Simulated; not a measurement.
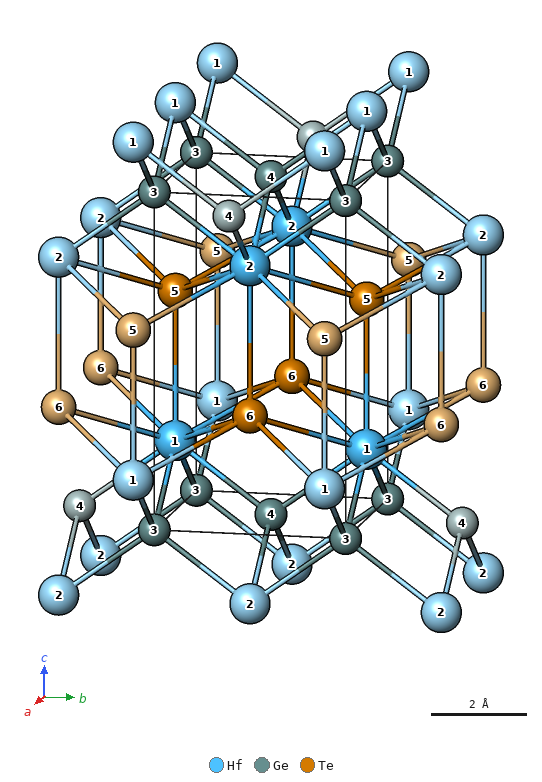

**Figure 1.** The starting structure (ball-and-stick view of the cell of the calculation, seen slightly off an axis; neighbours outside the cell are drawn fainter; atoms are numbered from 1 in the order of the input).

# Geometry relaxation of HfGeTe (part 1 of 3)

The run: geometry relaxation of HfGeTe (6 atoms in the cell). Method and program: DFT PBE, scalar-relativistic, plane waves, PAW, no spin polarisation.

Figures and captions count atoms from 1; the log counts them from 0 in places.

**What the program printed**
```
Engine: dft, x86_64-unknown-linux-gnu
Pseudopotentials: kind: paw
Pseudopotential: Hf, paw, valence charge 26, recommended cutoff 420 eV (normal), Hf.paw
Pseudopotential: Ge, paw, valence charge 14, recommended cutoff 420 eV (normal), Ge.paw
Pseudopotential: Te, paw, valence charge 16, recommended cutoff 420 eV (normal), Te.paw
Functional definition: PBE
  parameter kappa = 0.804
  parameter beta = 0.06672455060314922
  exchange = pbe_x(kappa = kappa, mu = beta*pi^2/3)
  correlation = pbe_c(beta = beta)
Crystal: 6 atoms, lattice volume = 127.304 Å³
Basis set: ecut = 420 eV, 2465 PW (Γ), exchange–correlation on 60×60×100 points (8 copies of the dense FFT grid, shifted against one another)
Bands: 68, of which v1, the nominal top of the filled ones, is band 56 counted from 1 (55 counted from 0)
Symmetry: 16 space group operations
Space group: P4/nmm (ITA 129), of the structure as read, at distance tolerance 5.0e-5 Å
k-points: 45 of 256
Non-local potential: Hf, projectors of the file, l = 0: 3, l = 1: 2, l = 2: 2, l = 3: 3
Non-local potential: Ge, projectors of the file, l = 0: 2, l = 1: 2, l = 2: 3, l = 3: 1
Non-local potential: Te, projectors of the file, l = 0: 2, l = 1: 2, l = 2: 2, l = 3: 2
PAW form: soft (Blöchl's): semilocal exchange-correlation on the pseudo side does not see the compensation charge
PAW one-centre angular grid: Hf, 590 points (default); XC on 64 Gauss nodes
PAW one-centre angular grid: Ge, 590 points (default); XC on 64 Gauss nodes
PAW one-centre angular grid: Te, 590 points (default); XC on 64 Gauss nodes
Initial density: superposition of atomic densities (neutral atoms: chi_scale 0, normalization atom), corrected by the library's trained network
Initial wavefunctions: pseudopotential atomic-orbital guess
Functional: x = pbe(κ = 0.804, μ = 0.2195149727645171), c = pbe(β = 0.06672455060314922)
SCF iter   1: F=—  HF=-53992.871409 eV  |F-HF|=—  |Δ(HF+E_count)|=         —  Δρ=4.26e-3  dr2=4.24e-2  ethr=1.77e-3  ⟨swp⟩=6.0  Hψ=10452  notcnv=0  defer=4
preconditioner: auto → Kerker (q_TF=auto, 2.671 Å⁻¹)  [metal: Δε(μ)=0.044 eV  Ē_g=15.808 eV  σ=0.050 eV  W_gap=0.44  n_scr=38 (ndim 8)  ℏωp=28.7 eV  f_vac=0.003  D(μ)=1.74/eV (n_scr^D=6)]
SCF iter   2: F=—  HF=-53992.869624 eV  |F-HF|=—  |Δ(HF+E_count)|=   1.79e-3  Δρ=2.66e-3  dr2=2.06e-2  ethr=3.78e-5  ⟨swp⟩=2.0  Hψ=3918  notcnv=0  defer=53
SCF iter   3: F=—  HF=-53992.870495 eV  |F-HF|=—  |Δ(HF+E_count)|=   8.72e-4  Δρ=1.05e-3  dr2=3.48e-3  ethr=1.84e-5  ⟨swp⟩=2.0  Hψ=4079  notcnv=0  defer=53
SCF iter   4: F=—  HF=-53992.867867 eV  |F-HF|=—  |Δ(HF+E_count)|=   2.63e-3  Δρ=5.55e-4  dr2=1.00e-3  ethr=3.10e-6  ⟨swp⟩=2.0  Hψ=5356  notcnv=0  defer=53
SCF iter   5: F=—  HF=-53992.867819 eV  |F-HF|=—  |Δ(HF+E_count)|=   4.77e-5  Δρ=2.37e-4  dr2=9.90e-5  ethr=8.97e-7  ⟨swp⟩=2.0  Hψ=4546  notcnv=0  defer=53
SCF iter   6: F=—  HF=-53992.867787 eV  |F-HF|=—  |Δ(HF+E_count)|=   3.24e-5  Δρ=9.72e-5  dr2=1.57e-5  ethr=8.84e-8  ⟨swp⟩=2.0  Hψ=4545  notcnv=0  defer=53
SCF iter   7: F=—  HF=-53992.867871 eV  |F-HF|=—  |Δ(HF+E_count)|=   8.44e-5  Δρ=6.88e-5  dr2=5.69e-6  ethr=1.40e-8  ⟨swp⟩=3.0  Hψ=5632  notcnv=0  defer=53
SCF iter   8: F=—  HF=-53992.867867 eV  |F-HF|=—  |Δ(HF+E_count)|=   3.88e-6  Δρ=2.13e-5  dr2=6.80e-7  ethr=5.08e-9  ⟨swp⟩=2.0  Hψ=5355  notcnv=0  defer=53
SCF iter   9: F=—  HF=-53992.867867 eV  |F-HF|=—  |Δ(HF+E_count)|=   1.01e-7  Δρ=7.01e-6  dr2=9.69e-8  ethr=8.93e-11  ⟨swp⟩=7.7  Hψ=14612  notcnv=0
SCF iter  10: F=-53992.867867 eV  HF=-53992.867867 eV  |F-HF|=2.66e-9  |Δ(HF+E_count)|=   9.48e-9  Δρ=2.53e-6  dr2=1.01e-8  ethr=8.65e-11  ⟨swp⟩=4.1  Hψ=10182  notcnv=0
SCF 1 converged in 10 iterations: F = -53992.867867 eV  dr2 = 1.01e-8
  greatest PAW one-centre occupation: 0.998 electrons in one spin orbital (limit 2), on the Ge atom at site 3 (counted from 0), in its partial waves of l = 2
relax step   1: F+E_penalty+E_count = -53992.86786697 eV  Δ(F+E_penalty+E_count) = +0.000e0 eV  max|allowed force component| = 5.078e0 eV/Å  Δτ_max = 0.0000 Å  P = +12.970 GPa  Ω = 127.304 Å³  fix = [volume]  reactions: volume +12.970 GPa  (10 SCF iters, dr2 threshold 1.00e-7 eV, accepted)
Initial density: handed on by an earlier stage of this run
Initial wavefunctions: those handed on with the density
iter 1 solved again at ethr=1.40e-3 eV; its pass at ethr=3.10e-3 eV (dr2=1.57e0 eV) is discarded
SCF iter   1: F=—  HF=-53995.070958 eV  |F-HF|=—  |Δ(HF+E_count)|=         —  Δρ=1.87e-2  dr2=1.57e0  ethr=1.40e-3  ⟨swp⟩=1.2  Hψ=15466  notcnv=0
preconditioner: auto → Kerker (q_TF=auto, 2.671 Å⁻¹)  [metal: Δε(μ)=0.012 eV  Ē_g=15.726 eV  σ=0.050 eV  W_gap=0.13  n_scr=38 (ndim 8)  ℏωp=28.7 eV  f_vac=0.000  D(μ)=4.40/eV (n_scr^D=36)]
SCF iter   2: F=—  HF=-53994.921508 eV  |F-HF|=—  |Δ(HF+E_count)|=   1.49e-1  Δρ=1.08e-2  dr2=7.20e-1  ethr=1.40e-3  ⟨swp⟩=2.2  Hψ=3608  notcnv=0
SCF iter   3: F=—  HF=-53994.810442 eV  |F-HF|=—  |Δ(HF+E_count)|=   1.11e-1  Δρ=2.91e-3  dr2=4.25e-2  ethr=6.43e-4  ⟨swp⟩=3.1  Hψ=4339  notcnv=0  defer=124
SCF iter   4: F=—  HF=-53994.803899 eV  |F-HF|=—  |Δ(HF+E_count)|=   6.54e-3  Δρ=1.43e-3  dr2=6.03e-3  ethr=3.80e-5  ⟨swp⟩=2.0  Hψ=5184  notcnv=0  defer=203
SCF iter   5: F=—  HF=-53994.801561 eV  |F-HF|=—  |Δ(HF+E_count)|=   2.34e-3  Δρ=7.57e-4  dr2=1.35e-3  ethr=5.39e-6  ⟨swp⟩=2.0  Hψ=4560  notcnv=0  defer=203
SCF iter   6: F=—  HF=-53994.801548 eV  |F-HF|=—  |Δ(HF+E_count)|=   1.30e-5  Δρ=3.87e-4  dr2=3.69e-4  ethr=1.20e-6  ⟨swp⟩=2.0  Hψ=4091  notcnv=0  defer=203
SCF iter   7: F=—  HF=-53994.801407 eV  |F-HF|=—  |Δ(HF+E_count)|=   1.41e-4  Δρ=1.51e-4  dr2=3.85e-5  ethr=3.29e-7  ⟨swp⟩=2.0  Hψ=5380  notcnv=0  defer=203
SCF iter   8: F=—  HF=-53994.801415 eV  |F-HF|=—  |Δ(HF+E_count)|=   8.35e-6  Δρ=6.22e-5  dr2=5.36e-6  ethr=3.44e-8  ⟨swp⟩=2.0  Hψ=5364  notcnv=0  defer=203
SCF iter   9: F=-53994.801417 eV  HF=-53994.801417 eV  |F-HF|=7.41e-8  |Δ(HF+E_count)|=   2.21e-6  Δρ=1.56e-5  dr2=3.59e-7  ethr=5.36e-10  ⟨swp⟩=8.6  Hψ=15673  notcnv=0
SCF 2 converged in 9 iterations: F = -53994.801417 eV  dr2 = 3.59e-7
relax step   2: F+E_penalty+E_count = -53994.80141743 eV  Δ(F+E_penalty+E_count) = -1.934e0 eV  max|allowed force component| = 2.481e0 eV/Å  Δτ_max = 0.1922 Å  P = +6.881 GPa  Ω = 127.304 Å³  energy of the carried Pulay correction = -5.512e-18 eV  fix = [volume]  reactions: volume +6.881 GPa  (9 SCF iters, dr2 threshold 6.00e-7 eV, accepted)
Basis set: ecut = 420 eV, 2491 PW (Γ), exchange–correlation on 60×60×100 points (8 copies of the dense FFT grid, shifted against one another)
iter 1 solved again at ethr=1.01e-3 eV; its pass at ethr=3.10e-3 eV (dr2=1.13e0 eV) is discarded
SCF iter   1: F=—  HF=-53996.210354 eV  |F-HF|=—  |Δ(HF+E_count)|=         —  Δρ=1.35e-2  dr2=1.15e0  ethr=1.01e-3  ⟨swp⟩=1.6  Hψ=14329  notcnv=0
preconditioner: auto → Resta (q_TF=auto, 2.671 Å⁻¹)  ε∞=4.3  [insulator: Δε(μ)=0.060 eV  Ē_g=15.816 eV  σ=0.050 eV  W_gap=0.53  n_scr=38 (ndim 8)  ℏωp=28.7 eV  f_vac=0.000  D(μ)=1.23/eV (n_scr^D=2)  ε∞_Penn≈4.3]
SCF iter   2: F=—  HF=-53996.036598 eV  |F-HF|=—  |Δ(HF+E_count)|=   1.74e-1  Δρ=5.94e-3  dr2=1.36e-1  ethr=1.01e-3  ⟨swp⟩=3.3  Hψ=4402  notcnv=0
preconditioner: auto → Kerker (q_TF=auto, 2.671 Å⁻¹)  [metal: Δε(μ)=0.037 eV  Ē_g=15.913 eV  σ=0.050 eV  W_gap=0.39  n_scr=38 (ndim 8)  ℏωp=28.7 eV  f_vac=0.000  D(μ)=1.18/eV (n_scr^D=2)]
SCF iter   3: F=—  HF=-53996.010374 eV  |F-HF|=—  |Δ(HF+E_count)|=   2.62e-2  Δρ=1.99e-3  dr2=7.00e-3  ethr=1.21e-4  ⟨swp⟩=3.0  Hψ=6726  notcnv=0  defer=199
SCF iter   4: F=—  HF=-53996.009349 eV  |F-HF|=—  |Δ(HF+E_count)|=   1.02e-3  Δρ=8.01e-4  dr2=1.60e-3  ethr=6.25e-6  ⟨swp⟩=2.0  Hψ=4656  notcnv=0  defer=199
SCF iter   5: F=—  HF=-53996.008639 eV  |F-HF|=—  |Δ(HF+E_count)|=   7.10e-4  Δρ=3.90e-4  dr2=4.10e-4  ethr=1.43e-6  ⟨swp⟩=2.0  Hψ=5379  notcnv=0  defer=199
SCF iter   6: F=—  HF=-53996.008550 eV  |F-HF|=—  |Δ(HF+E_count)|=   8.88e-5  Δρ=1.63e-4  dr2=5.53e-5  ethr=3.67e-7  ⟨swp⟩=2.0  Hψ=4567  notcnv=0  defer=199
SCF iter   7: F=—  HF=-53996.008533 eV  |F-HF|=—  |Δ(HF+E_count)|=   1.71e-5  Δρ=7.46e-5  dr2=8.46e-6  ethr=4.94e-8  ⟨swp⟩=2.0  Hψ=5378  notcnv=0  defer=199
SCF iter   8: F=—  HF=-53996.008533 eV  |F-HF|=—  |Δ(HF+E_count)|=   1.21e-7  Δρ=3.18e-5  dr2=1.64e-6  ethr=7.56e-9  ⟨swp⟩=2.0  Hψ=5381  notcnv=0  defer=199
SCF iter   9: F=-53996.008534 eV  HF=-53996.008534 eV  |F-HF|=1.10e-8  |Δ(HF+E_count)|=   3.97e-7  Δρ=6.92e-6  dr2=6.76e-8  ethr=5.36e-10  ⟨swp⟩=11.0  Hψ=15988  notcnv=0
SCF 3 converged in 9 iterations: F = -53996.008534 eV  dr2 = 6.76e-8
relax step   3: F+E_penalty+E_count = -53996.00853382 eV  Δ(F+E_penalty+E_count) = -1.207e0 eV  max|allowed force component| = 5.186e-1 eV/Å  Δτ_max = 0.1325 Å  P = +3.484 GPa  Ω = 127.304 Å³  energy of the carried Pulay correction = +1.102e-17 eV  fix = [volume]  reactions: volume +3.484 GPa  (9 SCF iters, dr2 threshold 6.00e-7 eV, accepted)
Basis set: ecut = 420 eV, 2507 PW (Γ), exchange–correlation on 60×60×100 points (8 copies of the dense FFT grid, shifted against one another)
iter 1 solved again at ethr=1.12e-4 eV; its pass at ethr=3.10e-3 eV (dr2=1.25e-1 eV) is discarded
SCF iter   1: F=—  HF=-53996.472486 eV  |F-HF|=—  |Δ(HF+E_count)|=         —  Δρ=6.95e-3  dr2=1.31e-1  ethr=1.12e-4  ⟨swp⟩=2.4  Hψ=17153  notcnv=0
preconditioner: auto → Kerker (q_TF=auto, 2.671 Å⁻¹)  [metal: Δε(μ)=0.054 eV  Ē_g=15.992 eV  σ=0.050 eV  W_gap=0.46  n_scr=38 (ndim 8)  ℏωp=28.7 eV  f_vac=0.000  D(μ)=1.47/eV (n_scr^D=2)]
SCF iter   2: F=—  HF=-53996.448236 eV  |F-HF|=—  |Δ(HF+E_count)|=   2.42e-2  Δρ=4.39e-3  dr2=6.42e-2  ethr=1.12e-4  ⟨swp⟩=2.0  Hψ=3481  notcnv=0
SCF iter   3: F=—  HF=-53996.436064 eV  |F-HF|=—  |Δ(HF+E_count)|=   1.22e-2  Δρ=1.98e-3  dr2=3.39e-3  ethr=5.73e-5  ⟨swp⟩=2.0  Hψ=6032  notcnv=0
SCF iter   4: F=—  HF=-53996.435908 eV  |F-HF|=—  |Δ(HF+E_count)|=   1.56e-4  Δρ=1.04e-3  dr2=2.60e-3  ethr=3.03e-6  ⟨swp⟩=2.2  Hψ=5637  notcnv=0  defer=1
SCF iter   5: F=—  HF=-53996.435055 eV  |F-HF|=—  |Δ(HF+E_count)|=   8.52e-4  Δρ=6.72e-4  dr2=1.05e-3  ethr=2.32e-6  ⟨swp⟩=2.0  Hψ=5250  notcnv=0  defer=1
SCF iter   6: F=—  HF=-53996.434784 eV  |F-HF|=—  |Δ(HF+E_count)|=   2.71e-4  Δρ=1.38e-4  dr2=7.36e-5  ethr=9.35e-7  ⟨swp⟩=2.0  Hψ=5458  notcnv=0  defer=1
SCF iter   7: F=—  HF=-53996.434585 eV  |F-HF|=—  |Δ(HF+E_count)|=   1.99e-4  Δρ=5.87e-5  dr2=1.43e-5  ethr=6.58e-8  ⟨swp⟩=2.1  Hψ=5515  notcnv=0  defer=1
SCF iter   8: F=—  HF=-53996.434583 eV  |F-HF|=—  |Δ(HF+E_count)|=   1.81e-6  Δρ=3.14e-5  dr2=2.84e-6  ethr=1.28e-8  ⟨swp⟩=2.0  Hψ=4860  notcnv=0  defer=1
SCF iter   9: F=—  HF=-53996.434582 eV  |F-HF|=—  |Δ(HF+E_count)|=   9.18e-7  Δρ=1.70e-5  dr2=6.12e-7  ethr=2.54e-9  ⟨swp⟩=2.0  Hψ=5491  notcnv=0  defer=1
SCF iter  10: F=-53996.434582 eV  HF=-53996.434582 eV  |F-HF|=1.96e-8  |Δ(HF+E_count)|=   1.24e-7  Δρ=3.19e-6  dr2=2.88e-8  ethr=5.36e-10  ⟨swp⟩=7.1  Hψ=15712  notcnv=0
SCF 4 converged in 10 iterations: F = -53996.434582 eV  dr2 = 2.88e-8
relax step   4: F+E_penalty+E_count = -53996.43458209 eV  Δ(F+E_penalty+E_count) = -4.260e-1 eV  max|allowed force component| = 4.811e-1 eV/Å  Δτ_max = 0.1059 Å  P = +2.111 GPa  Ω = 127.304 Å³  fix = [volume]  reactions: volume +2.111 GPa  (10 SCF iters, dr2 threshold 6.00e-7 eV, accepted)
Basis set: ecut = 420 eV, 2493 PW (Γ), exchange–correlation on 60×60×100 points (8 copies of the dense FFT grid, shifted against one another)
iter 1 solved again at ethr=6.02e-5 eV; its pass at ethr=3.10e-3 eV (dr2=6.74e-2 eV) is discarded
SCF iter   1: F=—  HF=-53996.523813 eV  |F-HF|=—  |Δ(HF+E_count)|=         —  Δρ=6.25e-3  dr2=7.14e-2  ethr=6.02e-5  ⟨swp⟩=2.4  Hψ=17042  notcnv=0
preconditioner: auto → Kerker (q_TF=auto, 2.671 Å⁻¹)  [metal: Δε(μ)=0.044 eV  Ē_g=16.033 eV  σ=0.050 eV  W_gap=0.46  n_scr=38 (ndim 8)  ℏωp=28.7 eV  f_vac=0.000  D(μ)=1.06/eV (n_scr^D=2)]
SCF iter   2: F=—  HF=-53996.515061 eV  |F-HF|=—  |Δ(HF+E_count)|=   8.75e-3  Δρ=3.90e-3  dr2=3.70e-2  ethr=6.02e-5  ⟨swp⟩=2.1  Hψ=3504  notcnv=0
preconditioner: auto → Resta (q_TF=auto, 2.671 Å⁻¹)  ε∞=4.2  [insulator: Δε(μ)=0.050 eV  Ē_g=16.029 eV  σ=0.050 eV  W_gap=0.52  n_scr=38 (ndim 8)  ℏωp=28.7 eV  f_vac=0.000  D(μ)=1.12/eV (n_scr^D=2)  ε∞_Penn≈4.2]
SCF iter   3: F=—  HF=-53996.509037 eV  |F-HF|=—  |Δ(HF+E_count)|=   6.02e-3  Δρ=9.19e-4  dr2=9.46e-4  ethr=3.30e-5  ⟨swp⟩=3.0  Hψ=6046  notcnv=0
SCF iter   4: F=—  HF=-53996.508798 eV  |F-HF|=—  |Δ(HF+E_count)|=   2.39e-4  Δρ=2.15e-4  dr2=8.05e-5  ethr=8.45e-7  ⟨swp⟩=2.9  Hψ=5916  notcnv=0
SCF iter   5: F=—  HF=-53996.508986 eV  |F-HF|=—  |Δ(HF+E_count)|=   1.88e-4  Δρ=1.01e-4  dr2=1.87e-5  ethr=7.19e-8  ⟨swp⟩=2.6  Hψ=5668  notcnv=0
SCF iter   6: F=—  HF=-53996.508979 eV  |F-HF|=—  |Δ(HF+E_count)|=   6.64e-6  Δρ=3.37e-5  dr2=1.02e-6  ethr=1.67e-8  ⟨swp⟩=2.0  Hψ=5579  notcnv=0
SCF iter   7: F=-53996.508980 eV  HF=-53996.508980 eV  |F-HF|=5.57e-9  |Δ(HF+E_count)|=   1.52e-7  Δρ=1.05e-5  dr2=8.73e-8  ethr=5.36e-10  ⟨swp⟩=7.3  Hψ=16170  notcnv=0
SCF 5 converged in 7 iterations: F = -53996.508980 eV  dr2 = 8.73e-8
relax step   5: F+E_penalty+E_count = -53996.50897958 eV  Δ(F+E_penalty+E_count) = -7.440e-2 eV  max|allowed force component| = 3.854e-1 eV/Å  Δτ_max = 0.0499 Å  P = +2.171 GPa  Ω = 127.304 Å³  energy of the carried Pulay correction = -5.512e-18 eV  fix = [volume]  reactions: volume +2.171 GPa  (7 SCF iters, dr2 threshold 6.00e-7 eV, accepted)
iter 1 solved again at ethr=3.30e-5 eV; its pass at ethr=3.10e-3 eV (dr2=3.70e-2 eV) is discarded
```

Run time: the PBE fixed-volume relaxation behind this (6 atoms in its input) took 40 s of wall time on 8 threads of Intel Xeon Platinum 8259CL (Skylake/Cascade Lake), with a peak memory of 0.99 GiB. Launch command: `dft run input.yaml --threads 8 --pin off --max-ram 15360MiB --backend cpu --events-out ev --progress --plain --runs-dir out`. The host was shared with other jobs. The program was a development build.
